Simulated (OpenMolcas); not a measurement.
BCl$_{3}$: energy and gradient calculation (part 1 of 2)

- system: BCl$_{3}$, SMILES ClB(Cl)Cl
- method: CASSCF/ANO-L-VDZP (OpenMolcas 26.06)

The geometry comes from this level: PBE0-D4/def2-TZVP.

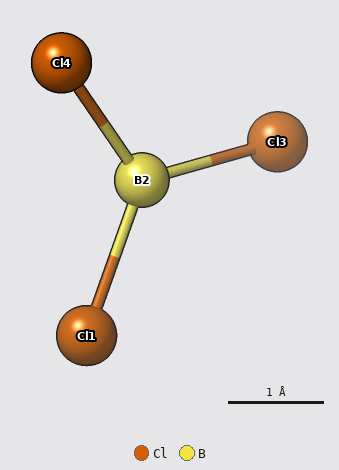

**Figure 1.** The input geometry (ball-and-stick view, seen at a tilt; atoms are numbered from 1 in the order of the input). Bond lengths as drawn: B–Cl 1.74 Å.

Input file:
```
* BCl3 CASSCF
>>> EXPORT MOLCAS_PRINT=2

&GATEWAY
 Coord
 geom.xyz
 Basis
 ANO-L-VDZP
 Group
 NoSym

&SEWARD

&RASSCF
 FileOrb
 $CurrDir/step2.RasOrb
 Spin
 1
 Nactel
 6 0 0
 Inactive
 25
 Ras2
 4
 CIRoot
 4 4 1
 RlxRoot
 3
 OrbListing
 Nothing
 OrbAppear
 Compact

&ALASKA
```

File geom.xyz:
```
4

Cl    -0.257920     0.516440     1.638340
B      0.000000     0.000000    -0.000010
Cl     0.942010    -1.423060    -0.324000
Cl    -0.684100     0.906610    -1.314320
```

Command:
```bash
export MOLCAS_MEM=1860
pymolcas step4.inp > step4.log
```

Log:
```
--- Start Module: gateway ---

                                              &GATEWAY

                       available to each process: 1.9 GB of memory, 1 thread

++    Symmetry information:
      ---------------------

                    Character Table for C1

                             E
                    a        1  x, y, xy, Rz, z, xz, Ry, yz, Rx, I
--

++    Basis set information:
      ----------------------

      Basis set label: CL.ANO-L...4S3P1D.

      Electronic valence basis set:
      ------------------
      Associated Effective Charge  17.000000 au
      Associated Actual Charge     17.000000 au
      Nuclear Model: Point charge

      Shell  nPrim  nBasis  Cartesian Spherical Contaminant
         s      17       4        X
         p      12       3        X
         d       5       1                 X

      Basis set label: B.ANO-L...3S2P1D.

      Electronic valence basis set:
      ------------------
      Associated Effective Charge   5.000000 au
      Associated Actual Charge      5.000000 au
      Nuclear Model: Point charge

      Shell  nPrim  nBasis  Cartesian Spherical Contaminant
         s      14       3        X
         p       9       2        X
         d       4       1                 X

      Basis set label: CL.ANO-L...4S3P1D.

      Electronic valence basis set:
      ------------------
      Associated Effective Charge  17.000000 au
      Associated Actual Charge     17.000000 au
      Nuclear Model: Point charge

      Shell  nPrim  nBasis  Cartesian Spherical Contaminant
         s      17       4        X
         p      12       3        X
         d       5       1                 X
--

++    Molecular structure info:
      -------------------------

                    ************************************************
                    **** Cartesian Coordinates / bohr, angstrom ****
                    ************************************************

     Center  Label                x              y              z                     x              y              z
        1      CL1             -0.487398       0.975930       3.096014             -0.257920       0.516440       1.638340
        2      B2               0.000000       0.000000      -0.000019              0.000000       0.000000      -0.000010
        3      CL3              1.780141      -2.689194      -0.612271              0.942010      -1.423060      -0.324000
        4      CL4             -1.292762       1.713245      -2.483705             -0.684100       0.906610      -1.314320

                    ***************************************
                    *    InterNuclear Distances / bohr    *
                    ***************************************

               1 CL1           2 B2            3 CL3           4 CL4
    1 CL1      0.000000
    2 B2       3.282593        0.000000
    3 CL3      5.685617        3.282608        0.000000
    4 CL4      5.685552        3.282550        5.685636        0.000000

                    *******************************************
                    *    InterNuclear Distances / angstrom    *
                    *******************************************

               1 CL1           2 B2            3 CL3           4 CL4
    1 CL1      0.000000
    2 B2       1.737073        0.000000
    3 CL3      3.008699        1.737081        0.000000
    4 CL4      3.008665        1.737051        3.008709        0.000000
--

            Nuclear Potential Energy            230.17316170 au

--- Stop Module: gateway /rc=_RC_ALL_IS_WELL_ ---

--- Start Module: seward ---

                                              &SEWARD

                       available to each process: 1.9 GB of memory, 1 thread

               SEWARD will generate:
                  Multipole Moment integrals up to order  2
                  Kinetic Energy integrals
                  Nuclear Attraction integrals (point charge)
                  One-Electron Hamiltonian integrals
                  Velocity integrals
                  Orbital angular momentum around ( -0.0000  -0.0000   0.0000 )
                  Velocity quadrupole around ( -0.0000  -0.0000   0.0000 )
                  Two-Electron Repulsion integrals

                   Integrals are discarded if absolute value <: 1.00E-14
                   Integral cutoff threshold is set to       <: 1.00E-16

            Nuclear Potential Energy            230.17316170 au

      Basis set specifications :
      Symmetry species         a
      Basis functions           68

--- Stop Module: seward /rc=_RC_ALL_IS_WELL_ ---
--- Module seward spent 5 seconds ---

--- Start Module: rasscf ---

                                              &RASSCF

                       available to each process: 1.9 GB of memory, 1 thread

      Header of the ONEINT file:
      --------------------------

      OrdInt status: non-squared

      Cartesian coordinates in angstrom:
      -----------------------------------------------------
      No.  Label        X            Y            Z
      -----------------------------------------------------
       1   CL1       -0.25792000   0.51644000   1.63834000
       2   B2         0.00000000   0.00000000  -0.00001000
       3   CL3        0.94201000  -1.42306000  -0.32400000
       4   CL4       -0.68410000   0.90661000  -1.31432000
      -----------------------------------------------------
      Nuclear repulsion energy =  230.17316170

++    Wave function specifications:
      -----------------------------

      Number of closed shell electrons          50
      Number of electrons in active shells       6
      Max number of holes in RAS1 space          0
      Max nr of electrons in RAS3 space          0
      Number of inactive orbitals               25
      Number of active orbitals                  4
      Number of secondary orbitals              39
      Spin quantum number                      0.0
      State symmetry                             1
--

++    Orbital specifications:
      -----------------------

      Symmetry species                           1
                                                 a
      Frozen orbitals                            0
      Inactive orbitals                         25
      Active orbitals                            4
      RAS1 orbitals                              0
      RAS2 orbitals                              4
      RAS3 orbitals                              0
      Secondary orbitals                        39
      Deleted orbitals                           0
      Number of basis functions                 68
--

++    CI expansion specifications:
      ----------------------------

      Number of CSFs                            10
      Number of spin combinations               10
      Number of determinants                    16
      Number of root(s) required                 4
      Root chosen for geometry opt.              3
      CI roots used                              1     2     3     4
      weights                                0.250 0.250 0.250 0.250
      highest root included in the CI            4
      max. size of the explicit Hamiltonian     10
--

++    Optimization specifications:
      ----------------------------

      RASSCF algorithm: Conventional
      Maximum number of macro iterations       200
      Maximum number of SX iterations          100
      Threshold for RASSCF energy            1.000E-08
      Threshold for max MO rotation          1.000E-01
      Threshold for max BLB element          1.000E-04
      Level shift parameter                  5.000E-01
      Make Quasi-Newton update
--

      The MO-coefficients are taken from the file:
      step2.RasOrb
      Title: RASSCF average (pseudo-natural) orbitals

      Total molecular charge    0.00

      ************************************************************************************************************************
      *                                            Wave function control section                                             *
      ************************************************************************************************************************

                                         RASSCF iterations: Energy and convergence statistics
                                         ----------------------------------------------------

          iter iter root      energy       change     param      element    value   shift minimum  type update hh:mm:ss
 Nr of preliminary CI iterations:   1
      Total energies have been shifted. Add                -1000.00 au
        1   1    2    0  -403.10563762    0.00E+00   3.01E-06   29  57 1 -3.24E-06   0.39   0.00    SX    NO    0:00:00
        2   1    2    0  -403.10563762   -8.16E-11  -1.54E-06   29  57 1 -1.66E-06   0.39   0.00    SX    NO    0:00:00
        3   1    2    0  -403.10563762   -2.46E-11   9.03E-07   24  35 1  9.66E-07   0.39   0.00    SX    NO    0:00:00
        4   1    2    0  -403.10563762   -1.21E-11   6.76E-07   24  35 1  5.81E-07   0.39   0.00    SX    NO    0:00:00
      Convergence after  4 iterations
        5   1    2    0  -403.10563762    3.18E-12   6.76E-07   24  35 1  3.50E-07   0.39   0.00    SX    NO    0:00:00

      ************************************************************************************************************************
                                                      Wave function printout:
                       occupation of active orbitals, and spin coupling of open shells (u,d: Spin up or down)
      ************************************************************************************************************************

      Note: transformation to natural orbitals
      has been made, which may change the order of the CSFs.

      printout of CI-coefficients larger than  0.05 for root  1
      energy=   -1403.358662
      conf/sym  1111     Coeff  Weight
             1  2220  -0.97341 0.94753
             2  22ud   0.22341 0.04991

      printout of CI-coefficients larger than  0.05 for root  2
      energy=   -1403.053726
      conf/sym  1111     Coeff  Weight
             4  2u2d  -0.91696 0.84082
             6  u22d   0.38279 0.14653
             9  ud22   0.10227 0.01046

      printout of CI-coefficients larger than  0.05 for root  3
      energy=   -1403.053724
      conf/sym  1111     Coeff  Weight
             4  2u2d   0.38279 0.14653
             6  u22d   0.91696 0.84082
             8  2022  -0.07232 0.00523
            10  0222   0.07231 0.00523

      printout of CI-coefficients larger than  0.05 for root  4
      energy=   -1402.956439
      conf/sym  1111     Coeff  Weight
             1  2220   0.22435 0.05033
             2  22ud   0.95911 0.91989
             3  2202  -0.07321 0.00536
             8  2022   0.11050 0.01221
            10  0222   0.11051 0.01221

      Natural orbitals and occupation numbers for root  1
      sym 1:   1.998362   1.998362   1.994039   0.009238

      Natural orbitals and occupation numbers for root  2
      sym 1:   1.994714   0.930076   2.000000   1.075210

      Natural orbitals and occupation numbers for root  3
      sym 1:   0.931534   1.994938   2.000000   1.073528

      Natural orbitals and occupation numbers for root  4
      sym 1:   1.975575   1.975580   1.234294   0.814551

      ************************************************************************************************************************
      *                                                    Final results                                                     *
      ************************************************************************************************************************

++    Final optimization conditions:
      ------------------------------

      Average CI energy                           -1403.10563762
      RASSCF energy for state  3                  -1403.05372380
      Super-CI energy                                -0.00000000
      RASSCF energy change                            0.00000000
      Max change in MO coefficients              -5.290E-07
      Max non-diagonal density matrix element     6.760E-07
      Maximum BLB matrix element                  3.496E-07
      (orbital pair  24,  35 in symmetry   1)
      Norm of electronic gradient            1.682E-01
--

      Final state energy(ies):
      ------------------------

::    RASSCF root number  1 Total energy:  -1403.35866167
::    RASSCF root number  2 Total energy:  -1403.05372650
::    RASSCF root number  3 Total energy:  -1403.05372380
::    RASSCF root number  4 Total energy:  -1402.95643853
      Von Neumann Entropy (Root   1) =  0.04249

      Mulliken population analysis for root number:  1
      -----------------------------------------------

++    Molecular charges:
      ------------------

      Mulliken charges per centre
      ---------------------------

                CL1     B2      CL3     CL4
      Total   17.0482  4.8555 17.0482 17.0482

      N-E     -0.0482  0.1445 -0.0482 -0.0482

      Total electronic charge=   56.000000

      Total            charge=   -0.000000
--

      Expectation values of various properties for root number:  1
      -----------------------------------------------------------

++    Molecular properties:
      ---------------------

      Charge (e):
                      =   -0.0000
      Dipole Moment (debye):
      Origin of the operator (angstrom)=   -0.0000   -0.0000    0.0000
                   X= -5.2527E-05               Y=  1.3414E-04               Z= -1.5910E-04           Total=  2.1463E-04
      Quadrupole Moment (debye*angstrom):
      Origin of the operator (angstrom)=   -0.0000   -0.0000    0.0000
                  XX= -4.3892E+01              XY=  7.3576E-01              XZ= -6.0091E-02              YY= -4.4487E+01
                  YZ= -4.0796E-02              ZZ= -4.4979E+01
      In traceless form (debye*angstrom)
                  XX=  8.4097E-01              XY=  1.1036E+00              XZ= -9.0137E-02              YY= -5.0780E-02
                  YZ= -6.1194E-02              ZZ= -7.9018E-01
--

      LoProp population analysis for root number:  1
      -----------------------------------------------

++    LoProp analysis:
      ----------------

++    Static properties:
      ------------------

      LoProp Charges per center

                   CL1      B2       CL3      CL4
      Nuclear     17.0000   5.0000  17.0000  17.0000
      Electronic -17.1160  -4.6520 -17.1160 -17.1160

      Total       -0.1160   0.3480  -0.1160  -0.1160
--

      Natural Bond Order analysis for root number:  1
```

The OpenMolcas run behind this (4 atoms in its input) took 32 s of wall time on one thread of Arm Neoverse V2. The host was shared with other jobs.
